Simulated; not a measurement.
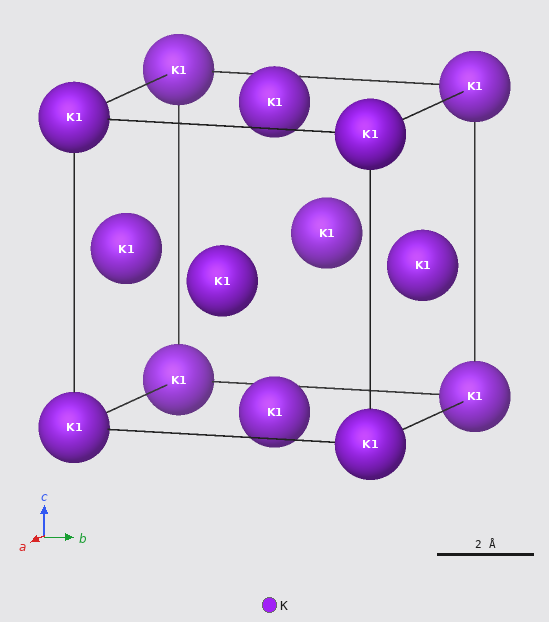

Fig. 1: The starting structure (ball-and-stick view of the cell 4 times as large as that of the calculation, set on its symmetry axes, seen slightly off an axis; atoms are numbered from 1 in the order of the input). An atom can appear more than once, as a periodic image.

## Geometry relaxation of K

The run: geometry relaxation of K (Fm-3m, 1 atom in the cell). Method and program: DFT, PBEsol, PAW with the program's default frozen-core files, scalar-relativistic, no spin polarisation.

The structure was built on a prototype by a generator; it need not be a known phase. It belongs to a series of runs on one base structure; here: bulk cell relaxed. Figures and captions count atoms from 1; the log counts them from 0 in places.

## Input
```yaml
crystal:
  lattice:
    - [0.0, 3.2915455456, 3.2915455456]
    - [3.2915455456, 0.0, 3.2915455456]
    - [3.2915455456, 3.2915455456, 0.0]
  atoms:
    - { symbol: K, position: [0.0, 0.0, 0.0] }
kpoints:
  mp_grid: { grid: [12, 12, 12] }
scf:
  occupations: { method: fermi_dirac, width: 0.1 }
hamiltonian:
  xc: pbesol
  pseudopotentials: { kind: paw }
output:
  forces: true
  stress: true
relax:
  f_tol: 0.005
  max_steps: 40
  cell: {}
```

Machine: 1 thread of Arm Neoverse V1, 24 GiB of memory available, shared host.

Launch command:
```bash
dft run input.yaml --threads 1 --pin off --max-ram 3584MiB --backend cpu --events-out ev --progress --plain --runs-dir out
```

## The program's output
```
Engine: dft, aarch64-unknown-linux-gnu
Pseudopotentials: kind: paw
Pseudopotential: K, paw, valence charge 9, recommended cutoff 420 eV (normal), K.paw
Functional definition: PBEsol
  exchange = pbesol_x
  correlation = pbesol_c
Crystal: 1 atoms, lattice volume = 71.323 Å³
Basis set: ecut = 420 eV, 1411 PW (Γ), exchange–correlation on 64×64×64 points (8 copies of the dense FFT grid, shifted against one another)
Bands: 9, of which v1, the nominal top of the filled ones, is band 5 counted from 1 (4 counted from 0)
Symmetry: 48 space group operations
Space group: Fm-3m (ITA 225), of the structure as read, at distance tolerance 4.1e-5 Å
k-points: 72 of 1728
Non-local potential: K, projectors of the file, l = 0: 3, l = 1: 2, l = 2: 2
PAW form: soft (Blöchl's): semilocal exchange-correlation on the pseudo side does not see the compensation charge
PAW frozen core: K, regenerated for the run's functional, and the local potential with it (the file was generated under x = pbe(κ = 0.804, μ = 0.2195149727645171), c = pbe(β = 0.06672455060314922))
PAW one-centre angular grid: K, 110 points (default); XC on 64 Gauss nodes
Initial density: superposition of atomic densities (neutral atoms: chi_scale 0, normalization atom), corrected by the library's trained network
Initial wavefunctions: pseudopotential atomic-orbital guess
Functional: x = pbesol(κ = 0.804, μ = 0.12345679012345678), c = pbesol(β = 0.046)
SCF iter   1: F=—  HF=-1516.041601 eV  |F-HF|=—  |Δ(HF+E_count)|=         —  Δρ=1.18e-3  dr2=4.25e-4  ethr=1.77e-3  ⟨swp⟩=5.0  Hψ=4679  notcnv=0
preconditioner: auto → Kerker (q_TF=auto, 1.932 Å⁻¹)  [metal: Δε(μ)=0.076 eV  Ē_g=4.086 eV  σ=0.100 eV  W_gap=0.18  n_scr=14 (ndim 8)  ℏωp=4.4 eV  f_vac=0.000  D(μ)=0.74/eV (n_scr^D=0)]
SCF iter   2: F=—  HF=-1516.041214 eV  |F-HF|=—  |Δ(HF+E_count)|=   3.87e-4  Δρ=5.15e-4  dr2=5.16e-5  ethr=4.72e-6  ⟨swp⟩=2.1  Hψ=1504  notcnv=0
SCF iter   3: F=—  HF=-1516.041225 eV  |F-HF|=—  |Δ(HF+E_count)|=   1.17e-5  Δρ=1.60e-4  dr2=7.36e-6  ethr=5.73e-7  ⟨swp⟩=1.4  Hψ=677  notcnv=0
SCF iter   4: F=—  HF=-1516.041229 eV  |F-HF|=—  |Δ(HF+E_count)|=   3.42e-6  Δρ=2.05e-5  dr2=6.20e-7  ethr=8.18e-8  ⟨swp⟩=1.8  Hψ=721  notcnv=0
iter 5 did not close the SCF: its close was put off for the readings that it lacked (scf_convergence_deferred on its scf_iter line)
SCF iter   5: F=-1516.041229 eV  HF=-1516.041229 eV  |F-HF|=1.23e-8  |Δ(HF+E_count)|=   1.31e-7  Δρ=5.10e-6  dr2=2.25e-8  ethr=6.89e-9  ⟨swp⟩=2.0  Hψ=824  notcnv=0
SCF iter   6: F=-1516.041229 eV  HF=-1516.041229 eV  |F-HF|=6.43e-10  |Δ(HF+E_count)|=   1.55e-8  Δρ=1.02e-6  dr2=8.67e-10  ethr=2.50e-10  ⟨swp⟩=1.2  Hψ=1937  notcnv=0
SCF 1 converged in 6 iterations: F = -1516.041229 eV  dr2 = 8.67e-10
  greatest PAW one-centre occupation: 0.987 electrons in one spin orbital (limit 2), on the K atom at site 0 (counted from 0), in its partial waves of l = 0
relax step   1: F+E_penalty+E_count = -1516.04122898 eV  Δ(F+E_penalty+E_count) = +0.000e0 eV  max|allowed force component| = 0.000e0 eV/Å  Δτ_max = 0.0000 Å  P = -0.002 GPa  Ω = 71.323 Å³  (6 SCF iters, dr2 threshold 1.00e-7 eV, accepted)
Initial density: handed on by an earlier stage of this run
Initial wavefunctions: pseudopotential atomic-orbital guess (no wavefunctions were taken with the density)
iter 1 solved again at ethr=1.72e-7 eV; its pass at ethr=3.10e-3 eV (dr2=1.55e-5 eV) is discarded
SCF iter   1: F=—  HF=-1516.041229 eV  |F-HF|=—  |Δ(HF+E_count)|=         —  Δρ=9.83e-7  dr2=7.70e-10  ethr=1.72e-7  ⟨swp⟩=3.3  Hψ=6705  notcnv=0
eigensolver tolerance schedule: the retry pair's looser diagonalisation over-reported the residual by 20154.54 of it (diagonalisation noise at an unbounded share of the residual, at the tolerance the schedule requests for it); recorded, not acted on — ethr = c·dr2/N_el stays at c = 1.0e-1
preconditioner: auto → Kerker (q_TF=auto, 1.932 Å⁻¹)  [metal: Δε(μ)=0.076 eV  Ē_g=4.083 eV  σ=0.100 eV  W_gap=0.18  n_scr=14 (ndim 8)  ℏωp=4.4 eV  f_vac=0.000  D(μ)=0.74/eV (n_scr^D=0)]
SCF iter   2: F=—  HF=-1516.041229 eV  |F-HF|=—  |Δ(HF+E_count)|=   1.98e-7  Δρ=6.59e-7  dr2=3.90e-10  ethr=8.55e-12  ⟨swp⟩=2.6  Hψ=1096  notcnv=0
SCF iter   3: F=—  HF=-1516.041229 eV  |F-HF|=—  |Δ(HF+E_count)|=  3.47e-10  Δρ=3.64e-7  dr2=4.79e-11  ethr=4.34e-12  ⟨swp⟩=2.5  Hψ=996  notcnv=0
SCF iter   4: F=—  HF=-1516.041229 eV  |F-HF|=—  |Δ(HF+E_count)|=  3.64e-12  Δρ=1.57e-7  dr2=1.49e-11  ethr=1.00e-12  ⟨swp⟩=1.0  Hψ=648  notcnv=0
SCF iter   5: F=-1516.041229 eV  HF=-1516.041229 eV  |F-HF|=6.82e-13  |Δ(HF+E_count)|=  2.50e-12  Δρ=2.61e-8  dr2=6.94e-13  ethr=1.00e-12  ⟨swp⟩=4.4  Hψ=1979  notcnv=0
SCF 2 converged in 5 iterations: F = -1516.041229 eV  dr2 = 6.94e-13
relax step   2: F+E_penalty+E_count = -1516.04122898 eV  Δ(F+E_penalty+E_count) = -1.485e-10 eV  max|allowed force component| = 0.000e0 eV/Å  Δτ_max = 0.0000 Å  P = -0.002 GPa  Ω = 71.323 Å³  stress off target by 2.10e-3 GPa  SCF on the basis re-selected at this cell (its energy is not comparable with the rows above)  (5 SCF iters)
```

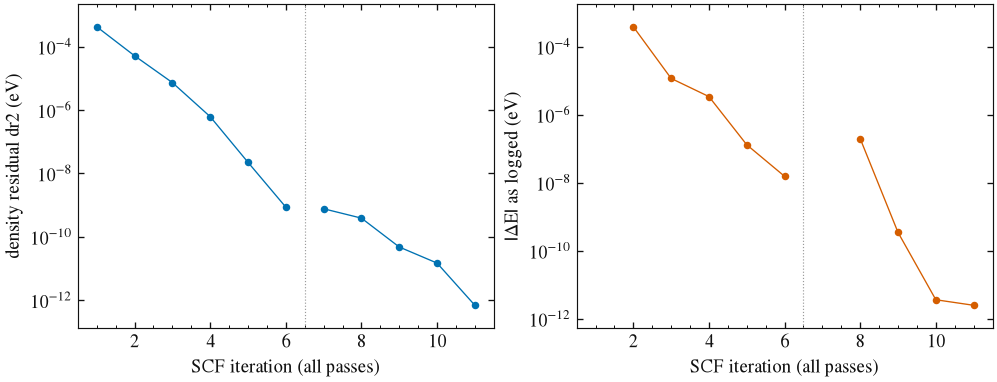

Fig. 2: Convergence of the self-consistent field: density residual dr2 and size of the energy change against the SCF iteration. The dotted lines part the SCF passes of the relaxation: geometry steps, rejected trials and re-solves on a re-selected basis. The passes take 6 and 5 iterations.

```
basis re-selected at this cell: Δ(F+E_penalty+E_count) = -1.485e-10 eV, ΔP = +0.000 GPa vs the last step (what re-selecting the basis moved, of the pressure what is left beyond the Pulay correction that the steps carried, after the strain that the cell walked since its last selection, with what the two solves' SCF thresholds leave and, on support functions, any second-order correction that the steps lacked; it is no measure of the basis error at this ecutwfc). This SCF's stress stands 2.10e-3 GPa from its target on what of the cell is left free (relax.cell.stress_tol is 5.00e-2 GPa) and its largest allowed force component is 0.00e0 eV/Å (relax.f_tol is 5.00e-3 eV/Å): within both
SCF converged after 5 iterations
Free energy (F): -1516.041229 eV
Harris-Foulkes:  -1516.041229 eV  (|F-HF|=6.82e-13)
Internal energy: -1516.016615 eV  (E = F + TS)
E sigma→0 (E₀):  -1516.028922 eV
Entropy (-TS):   -0.024614 eV (-24.614 meV/atom)
Fermi energy:    1.833448 eV
--- Per-component energies (eV) ---
  E_band       = -141.284156
  E_kinetic    = 251.964643
  E_local      = -747.929359  (includes V_loc(G=0)·N_el)
  E_nonlocal   = 13.825978
  E_hartree    = 265.979974
  E_xc         = -131.985662
  E_vxc        = -161.687021  (∫ρ·V_xc dr)
  E_paw        = -761.814381  (= ΣΔE_a)
  E_vpaw       = -29.418341  (= ΣTr[D̂ρ^β])
  E_aug_tail   = -0.000003  (compensation charges beyond the density's cutoff)
  E_ewald      = -406.165689
  E_core_change = 0.107885  (= ΣΔE_core)
  E_smearing   = -0.024614  (= −TS)
  E_closure    = 0.000000  (closes the sum)
  Σ components = -1516.041229   (vs F -1516.041229, Δ=0.00e0)
--- Forces (eV/Å), atoms counted from 1 ---
  atom   1  K     -0.00000000    -0.00000000    -0.00000000
  max |Σ_I F_I| component: 8.47e-33 eV/Å
--- Stress (GPa, compression-positive) ---
       -0.002099      -0.000000      -0.000000
       -0.000000      -0.002099       0.000000
       -0.000000      -0.000000      -0.002099
  P = ⅓ Tr σ = -0.0021 GPa (-0.021 kbar)
--- Relaxed structure (1 steps of the walk, 1 accepted, 1 SCFs on fresh bases) ---
  F+E_penalty+E_count = -1516.04122898 eV   max|allowed force component| = 0.000e0 eV/Å   (the final SCF, on the basis selected at the relaxed cell)
  cell:  # Å, volume = 71.3230 Å³
    - [0.0, 3.2915455456, 3.2915455456]
    - [3.2915455456, 0.0, 3.2915455456]
    - [3.2915455456, 3.2915455456, 0.0]
  atoms:
    - { symbol: K, position: [0.0, 0.0, 0.0] }
```

## Trajectory as extended XYZ (Å, eV, eV/Å), 2 frames, from step=1 to step=2
```
1
Lattice="0.0000 3.2915 3.2915 3.2915 0.0000 3.2915 3.2915 3.2915 0.0000" Properties=species:S:1:pos:R:3:forces:R:3 step=1 energy=-1516.04123 pressure_GPa=-0.00
K     0.0000    0.0000    0.0000    0.0000   0.0000   0.0000
1
Lattice="0.0000 3.2915 3.2915 3.2915 0.0000 3.2915 3.2915 3.2915 0.0000" Properties=species:S:1:pos:R:3:forces:R:3 step=2 energy=-1516.04123 pressure_GPa=-0.00
K     0.0000    0.0000    0.0000    0.0000   0.0000   0.0000
```

## Key numbers

```tsv
quantity	value
outcome	converged
space group (tolerance 0.01 Å)	Fm-3m (225)
electrons treated	9
free energy	−1516.0412 eV
Fermi energy	1.833 eV
pressure	0.00 GPa
final volume	71.32 Å³
largest force (length of the vector) at the end	under 0.001 eV/Å
final cell	a = 4.655 Å, b = 4.655 Å, c = 4.655 Å, α = 60.00°, β = 60.00°, γ = 60.00°
wall time	5.6 s
peak memory	0.33 GiB
```
